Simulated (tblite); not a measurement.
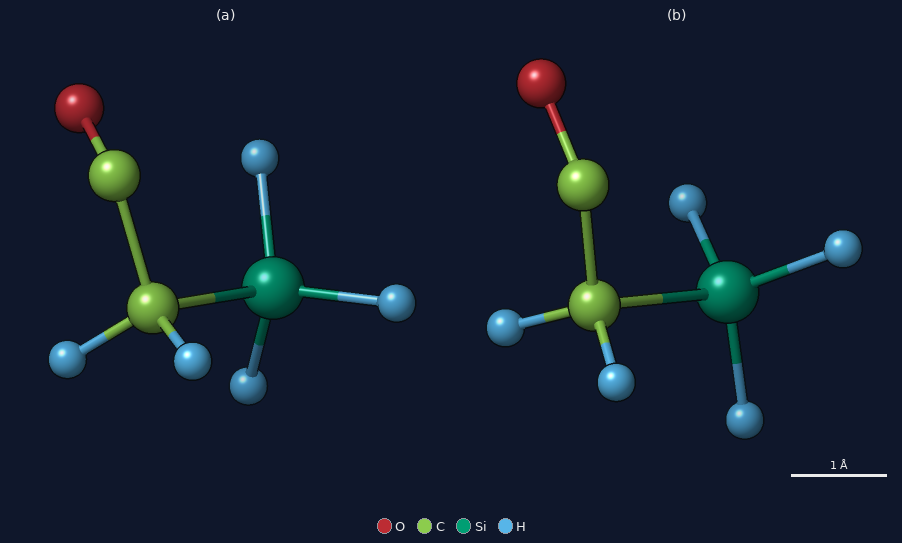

The structure of C2H5OSi (multiplicity 2) before (left) and after (right) a relaxation, at one scale.

The picture is a ball-and-stick view, seen from a free direction.

Computed with GFN2-xTB geometry optimisation, gas phase in tblite 0.8.0. 

Q: Summarise the run.

A: The energy falls by 9.55 kcal/mol in 158 geometry steps. The atom that moves furthest after the best rigid fit is the O atom (0.83 Å). Largest moves by element: O 0.83 Å, H 0.79 Å, C 0.27 Å, Si 0.09 Å. Near-neighbour distances that change, for instance: C–C 1.506 → 1.457 Å, C–Si 1.887 → 1.927 Å, C–O 1.223 → 1.196 Å, H–Si 1.490 → 1.463 Å. Bond angles that change, for instance: O–C–C 114.5° → 133.0°, C–C–Si 105.9° → 109.1°, C–Si–H 108.7° → 105.9°. Groups turn about C–Si by about 45°, C–C by about 20°. The run took 0.52 s on 1 thread of Arm Neoverse V1, with other jobs on the host.
